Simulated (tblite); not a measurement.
**Run report: C₃H₇ClSi, geometry relaxation**

The run: geometry relaxation of C₃H₇ClSi. Method and program: GFN2-xTB, R-SCC (tblite 0.8.0).

The geometry comes from this level: GFN2-xTB.

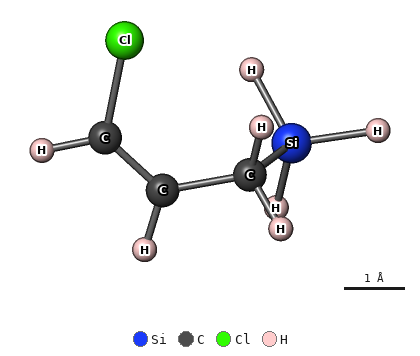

**Figure 1.** The structure as given in the input (ball-and-stick view, seen at a tilt). Bond lengths as drawn: C–C 1.32 to 1.48 Å, C–Cl 1.73 Å, C–H 1.08 to 1.09 Å, C–Si 1.92 Å and H–Si 1.46 Å.

### Input file (job.py)
```python
"""GFN2-xTB geometry optimisation with ASE"""
import json
import numpy as np
from ase import Atoms
from ase.units import Bohr
from tblite.ase import TBLite
from ase.units import Debye
from ase.optimize import BFGS

system = Atoms(["Si", "C", "C", "C", "Cl", "H", "H", "H", "H", "H", "H", "H"], positions=Bohr * np.array([
    [-2.544686, 0.809067, 1.922777],
    [0.994525, 0.425226, 1.272277],
    [1.503939, 0.501609, -1.478654],
    [1.631495, -1.482547, -2.996879],
    [1.270142, -4.547494, -1.930771],
    [-3.921276, -1.256517, 0.716338],
    [-2.915621, 0.774712, 4.663939],
    [-3.377829, 3.234795, 0.882219],
    [2.033648, 1.931659, 2.216422],
    [1.625467, -1.371525, 2.055814],
    [1.725396, 2.348457, -2.323078],
    [1.974802, -1.367406, -5.000423],
]))
start = system.get_positions()

system.calc = TBLite(method="GFN2-xTB", verbosity=0)
opt = BFGS(system, trajectory="opt.traj", logfile="-")
done = opt.run(fmax=0.01, steps=300)
print("converged:", done, "after", opt.nsteps, "steps")
print(f"E: {system.get_potential_energy():.6f} eV")
print(f"Dipole: {np.linalg.norm(system.get_dipole_moment()) / Debye:.4f} D")
for a, q in zip(system, system.get_charges()):
    print(f"{a.symbol}{a.index + 1} {q:+.4f}")
print("Final positions (angstrom):")
for a in system:
    print(f"{a.symbol:<2} {a.x:12.6f} {a.y:12.6f} {a.z:12.6f}")
print(f"largest displacement {np.linalg.norm(system.positions - start, axis=1).max():.4f} angstrom")
json.dump(dict(energy=system.get_potential_energy(), forces=system.get_forces().tolist(), dipole=system.get_dipole_moment().tolist(), charges=system.get_charges().tolist(),
               symbols=system.get_chemical_symbols(), start=start.tolist(), final=system.positions.tolist(), success=bool(done)), open("results.json", "w"))
```

Machine: 1 thread of Arm Neoverse V1, 24 GiB of memory available, shared host.

Launched with:
```bash
python job.py
```

### Output
```
Step     Time          Energy          fmax
BFGS:    0 17:49:01     -441.955045        0.023211
BFGS:    1 17:49:01     -441.955053        0.012982
BFGS:    2 17:49:01     -441.955056        0.004433
converged: True after 2 steps
E: -441.955056 eV
Dipole: 1.8466 D
Si1 +0.4541
C2 -0.1482
C3 -0.0420
C4 +0.0272
Cl5 -0.1873
H6 -0.0839
H7 -0.0918
H8 -0.0922
H9 +0.0300
H10 +0.0405
H11 +0.0414
H12 +0.0523
Final positions (angstrom):
Si    -1.346759     0.428182     1.017592
C      0.526476     0.224987     0.673184
C      0.795848     0.265346    -0.782373
C      0.863310    -0.784918    -1.585748
Cl     0.672184    -2.406134    -1.021863
H     -2.075094    -0.664908     0.379074
H     -1.542818     0.409964     2.467952
H     -1.787452     1.711753     0.466883
H      1.076104     1.022182     1.172912
H      0.860127    -0.725773     1.087919
H      0.913033     1.242927    -1.229441
H      1.045043    -0.723588    -2.646100
largest displacement 0.0004 angstrom
```

### Trajectory as extended XYZ (Å, eV, eV/Å), 3 frames, from step=0 to step=2
```
12
Properties=species:S:1:pos:R:3:forces:R:3 step=0 energy=-441.95504
Si   -1.3466    0.4281    1.0175   -0.0070   0.0018   0.0044
C     0.5263    0.2250    0.6733    0.0087  -0.0015  -0.0051
C     0.7958    0.2654   -0.7825   -0.0015   0.0020   0.0123
C     0.8633   -0.7845   -1.5859   -0.0012  -0.0232   0.0001
Cl    0.6721   -2.4064   -1.0217    0.0021   0.0129  -0.0056
H    -2.0751   -0.6649    0.3791   -0.0014   0.0004   0.0001
H    -1.5429    0.4100    2.4680    0.0021   0.0001  -0.0041
H    -1.7875    1.7118    0.4668    0.0007  -0.0011   0.0011
H     1.0762    1.0222    1.1729   -0.0020  -0.0005   0.0008
H     0.8602   -0.7258    1.0879   -0.0013   0.0007   0.0008
H     0.9130    1.2428   -1.2293    0.0001   0.0080  -0.0048
H     1.0450   -0.7236   -2.6461    0.0008   0.0005   0.0001
12
Properties=species:S:1:pos:R:3:forces:R:3 step=1 energy=-441.95505
Si   -1.3467    0.4282    1.0175   -0.0029   0.0007   0.0015
C     0.5264    0.2250    0.6732    0.0027  -0.0004   0.0011
C     0.7958    0.2655   -0.7823    0.0018  -0.0092  -0.0090
C     0.8633   -0.7849   -1.5859   -0.0012   0.0024   0.0093
Cl    0.6722   -2.4062   -1.0218    0.0011   0.0044  -0.0029
H    -2.0751   -0.6649    0.3791   -0.0014   0.0004   0.0002
H    -1.5429    0.4100    2.4680    0.0017   0.0001  -0.0017
H    -1.7875    1.7118    0.4669    0.0004  -0.0004   0.0009
H     1.0761    1.0222    1.1729   -0.0014   0.0001   0.0012
H     0.8601   -0.7258    1.0879   -0.0007  -0.0004   0.0011
H     0.9130    1.2429   -1.2294   -0.0006   0.0022  -0.0023
H     1.0450   -0.7236   -2.6461    0.0006   0.0002   0.0006
12
Properties=species:S:1:pos:R:3:forces:R:3 step=2 energy=-441.95506
Si   -1.3468    0.4282    1.0176    0.0001  -0.0001  -0.0004
C     0.5265    0.2250    0.6732   -0.0009  -0.0004  -0.0001
C     0.7958    0.2653   -0.7824    0.0014   0.0039  -0.0015
C     0.8633   -0.7849   -1.5857    0.0007  -0.0011  -0.0032
Cl    0.6722   -2.4061   -1.0219    0.0006   0.0000  -0.0011
H    -2.0751   -0.6649    0.3791   -0.0014   0.0004   0.0002
H    -1.5428    0.4100    2.4680    0.0014   0.0001  -0.0001
H    -1.7874    1.7118    0.4669    0.0001   0.0001   0.0007
H     1.0761    1.0222    1.1729   -0.0006   0.0005   0.0011
H     0.8601   -0.7258    1.0879   -0.0002  -0.0009   0.0014
H     0.9130    1.2429   -1.2294   -0.0010  -0.0025  -0.0009
H     1.0450   -0.7236   -2.6461   -0.0001  -0.0001   0.0039
```

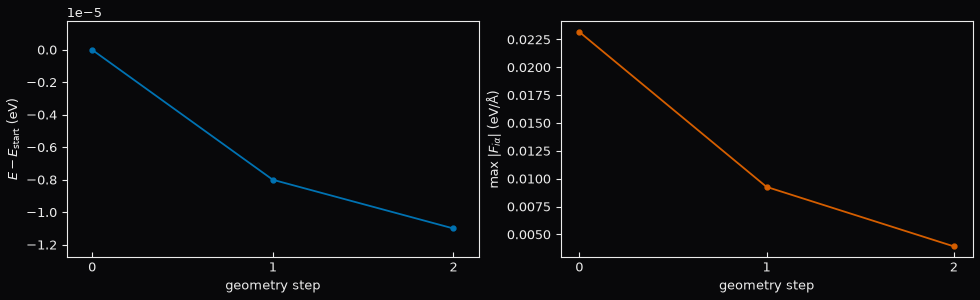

**Figure 2.** Progress of the relaxation, step by step (steps are counted from 0). After 2 geometry steps the energy has fallen by next to nothing (0.0 eV). Largest force component: 0.023 eV/Å at the start, 0.0039 eV/Å at the end. The atoms keep their places after the best rigid fit (all moves are under 0.005 Å).

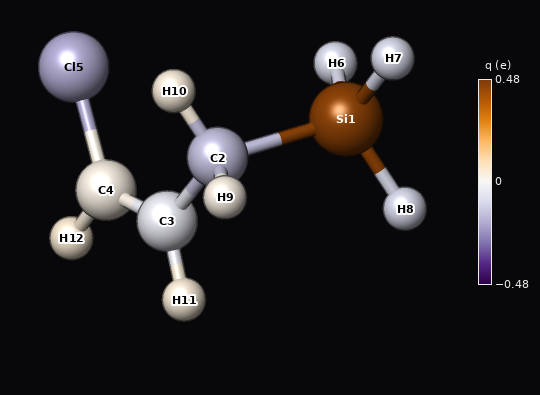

**Figure 3.** Mulliken charges, as the colour of each atom (ball-and-stick view, seen at a tilt; atoms are numbered from 1 in the order of the input). By element: Si +0.45, C −0.15 to +0.03, Cl −0.19 and H −0.09 to +0.05 e.

### Key numbers

- outcome: converged
- total energy: −16.241549 hartree
- largest force: 0.004 eV/Å
- dipole moment: 1.85 D
- wall time: 0.64 s
- peak memory: 0.11 GiB
